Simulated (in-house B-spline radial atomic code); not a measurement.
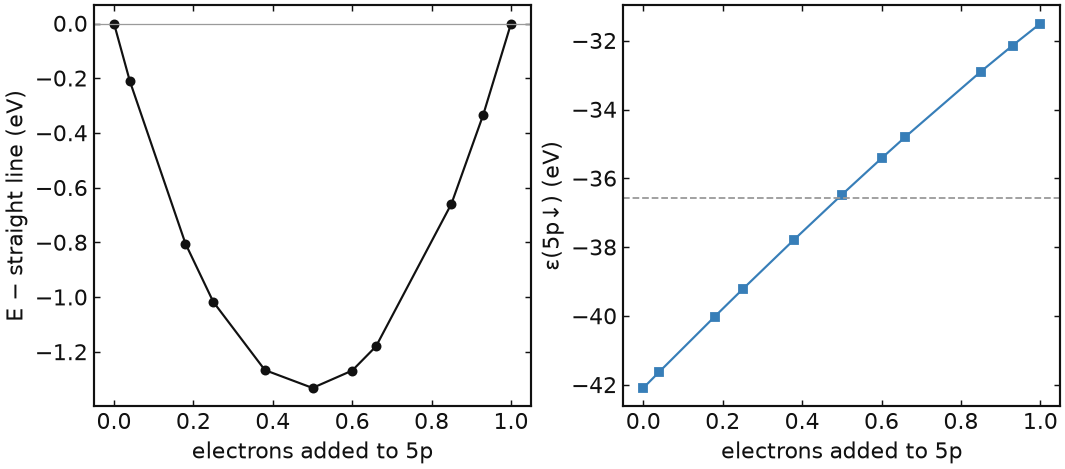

All numbers are computed, not measured: scalar-relativistic (spin-free one-electron X2C) RPBE, spin-polarised, spherical fractional occupations, Fermi nucleus, basis-set limit (an in-house B-spline radial code). The occupation of the 5p shell is varied from Lu⁺ ([Kr] 4d10 4f14 5s2 5p5 5d1 6s2 (high spin)) to Lu ([Xe] 4f14 5d1 6s2 (high spin)), with spherical fractional occupations. The plot shows the total energy less the straight line between the end points, and the eigenvalue of 5p↓ (the dashed line is minus the energy to take the whole electron out).

### Is the energy convex or concave in the occupation, and by how much?

The curve is convex (below the straight line), with the largest deviation among the points computed, −1.33 eV, at 0.5. The end points differ by 36.6 eV, the energy to take the electron out. The eigenvalue, which is the slope of the energy (Janak's theorem), moves from −42.1 eV at 0 to −31.5 eV at 1; for a straight line it would stay constant, and a parabola would sag by an eighth of this change, scaled to a whole electron, 1.32 eV. Convexity is the mark of the delocalisation error, which puts fractional charges too low; for p, d and f shells the spherical spreading of the fraction adds to it. The shell lies under occupied ones, so the straight line is a guide here rather than an exact condition.

Timing: 11 timed runs behind this took 0.27 to 0.31 s of wall time each (median 0.29 s), on one thread (processor not recorded).
